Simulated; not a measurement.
**C$_{2}$H$_{6}$GaNS: density, localisation and related maps**

```yaml
atoms:
  - { symbol: C, position_ang: [0.1496, -1.0076, 0.9907] }
  - { symbol: C, position_ang: [-0.1022, -1.1596, -0.3146] }
  - { symbol: Ga, position_ang: [0.7378, 2.1176, 0.7537] }
  - { symbol: N, position_ang: [-0.5471, 2.1420, -0.5275] }
  - { symbol: S, position_ang: [1.2167, 0.1883, 1.7695] }
  - { symbol: H, position_ang: [-0.2902, -1.7012, 1.7166] }
  - { symbol: H, position_ang: [0.3335, -0.5070, -1.0758] }
  - { symbol: H, position_ang: [-0.7636, -1.9616, -0.6548] }
  - { symbol: H, position_ang: [-0.9185, 3.0005, -0.9201] }
  - { symbol: H, position_ang: [-1.1407, 1.3420, -0.7203] }
  - { symbol: H, position_ang: [1.5449, 3.3817, 1.1704] }
```

Geometry: B3LYP-D3(BJ)/def2-SVP.

Theory: isolated molecule in a Gaussian basis; Kohn-Sham density functional theory, functional PBE0.

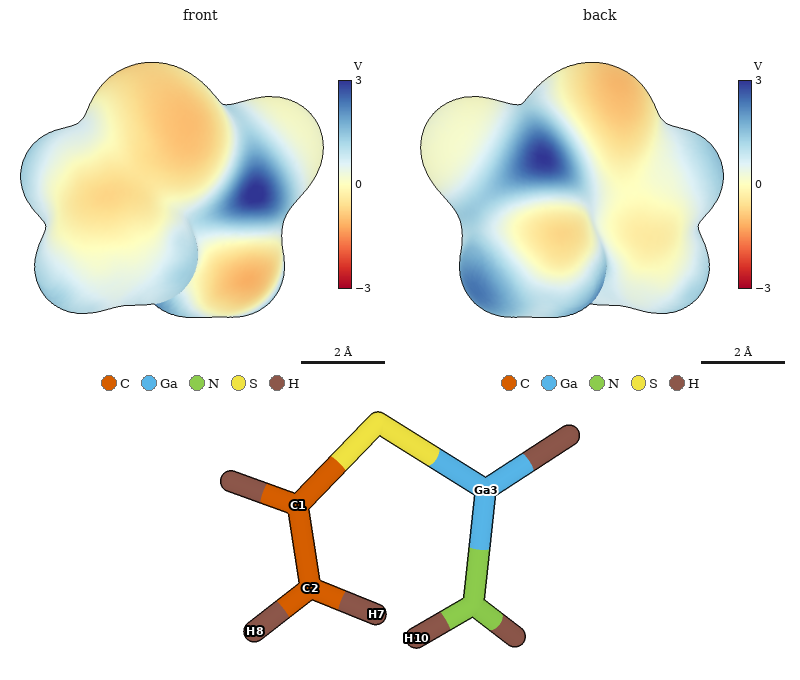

Figure 1. The molecular electrostatic potential painted on the density surface at 0.004 e/bohr³, seen from the front and from behind; the colour scale runs from red (negative) to blue (positive). The bare structure is drawn below in the same view.

### Where is the surface potential most negative and most positive?

The most negative region (about −1.0 V) lies over N4 and S5, the most positive (about +2.9 V) over Ga3.

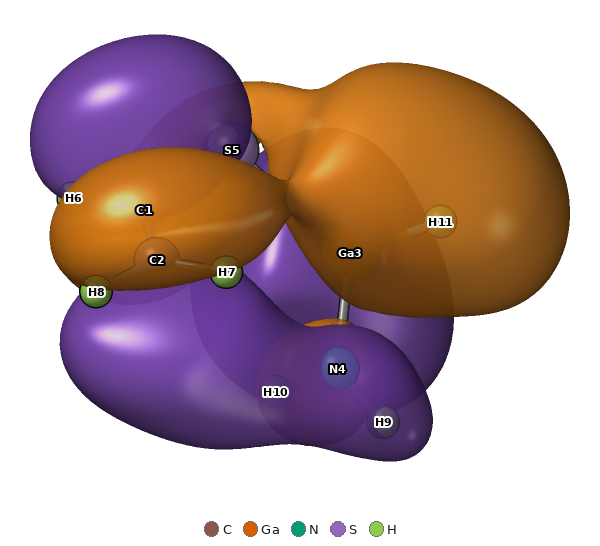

Figure 2. The LUMO at ±0.04 Å⁻³ᐟ² (orange and purple are the two phases), seen at a tilt.

### What is the character of this orbital?

Its weight (Hirshfeld) is mainly on Ga3 (about 45 %), C2 (about 15 %), C1 (about 10 %) and S5 (about 10 %). Its energy is −0.83 eV.

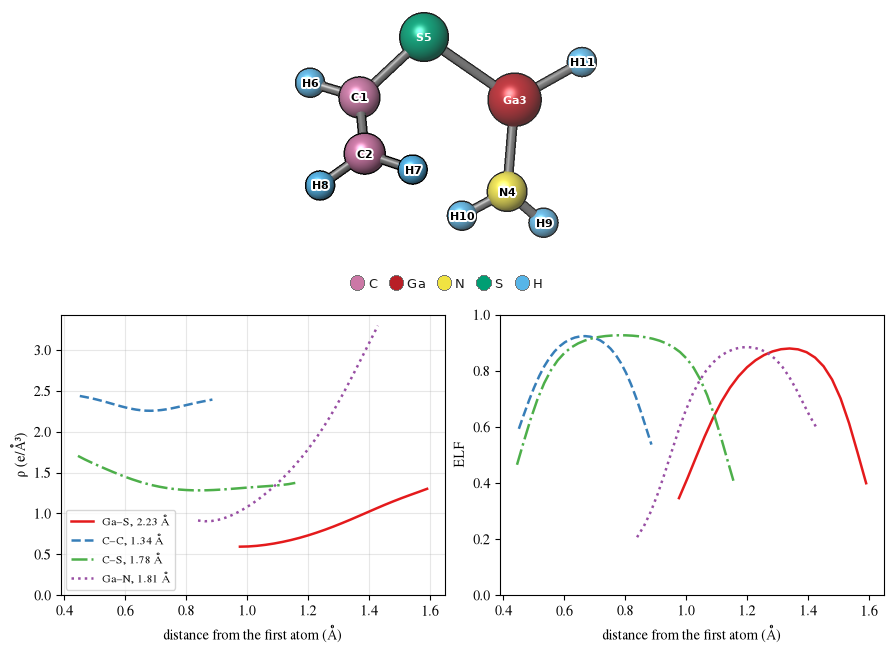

Figure 3. Electron density and electron localisation function along straight lines between neighbouring atoms. The curves leave out the atomic cores. The structure is drawn too.

### Compare the contacts.

Ga–S (2.23 Å): ρ at the midpoint is about 0.65 e/Å³; the ELF peaks at about 0.90 in the valence shell of S, 0.9 Å from its nucleus, and is about 0.70 at the midpoint.
C–C (1.34 Å): ρ at the midpoint is about 2.3 e/Å³; the ELF peaks at about 0.90 between the atoms: a multiple bond.
C–S (1.78 Å): the density is about 1.3 e/Å³ at the midpoint; the ELF peaks at about 0.95 between the atoms: a shared electron pair.
Ga–N (1.81 Å): ρ is about 0.92 e/Å³ halfway; the ELF peaks at about 0.90 in the valence shell of N, 0.6 Å from its nucleus, and is about 0.35 at the midpoint.

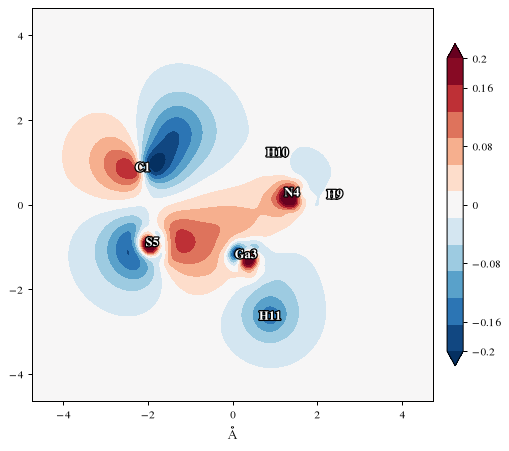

Figure 4. The HOMO−1 on the plane of atoms S5, Ga3 and H11 (values in Å⁻³ᐟ²; the overall sign is arbitrary).

### Describe this orbital and give its energy.

It lies mainly on N4 (about 55 %), Ga3 (about 15 %) and C2 (about 5 %). Its energy is −7.71 eV.

Run time: the run behind this (11 atoms in its input) took 19 s (wall time) on 2 threads of AMD EPYC (Zen 3). The command was `dft run input.yaml --threads 2 --pin off --max-ram 4350MiB --events-out events.jsonl --progress --plain --runs-dir runs`. The host was shared with other jobs. The program was a development build.
